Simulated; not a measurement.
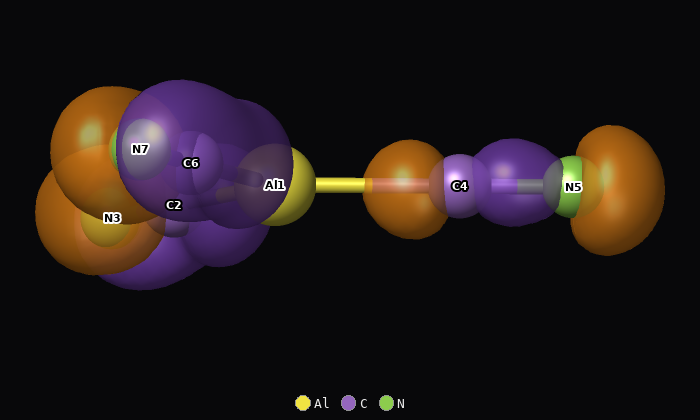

C₃AlN₃. The HOMO−1 at ±0.15 Å⁻³ᐟ² (orange and purple are the two phases), seen from one side.

Geometry: PBE-D4/def2-SVP.

Computed with an electronic-structure code, RKS PBE0-D4/def2-TZVP.

```xyz
7

Al   -0.0006    0.0012    0.0003
C     1.9175    0.0180   -0.0001
N     3.0927    0.0220    0.0022
C    -0.9748    1.6535   -0.0144
N    -1.5701    2.6668   -0.0254
C    -0.9437   -1.6689    0.0151
N    -1.5211   -2.6925    0.0222
```

**What is the character of this orbital?**

Its weight (Hirshfeld) is mainly on N3 (about 20 %), N7 (about 20 %), C2 (about 15 %), C6 (about 15 %) and N5 (about 10 %); it is symmetric in the molecular plane (an in-plane orbital: σ, lone-pair or in-plane π type). It is one of a degenerate set, so its orientation is arbitrary. Its energy is −10.81 eV.

The PBE0-D4/def2-TZVP single point behind this (7 atoms in its input) took 2.7 s of wall time on 4 threads of Arm Neoverse V1. The host was shared, and the program was a development build.
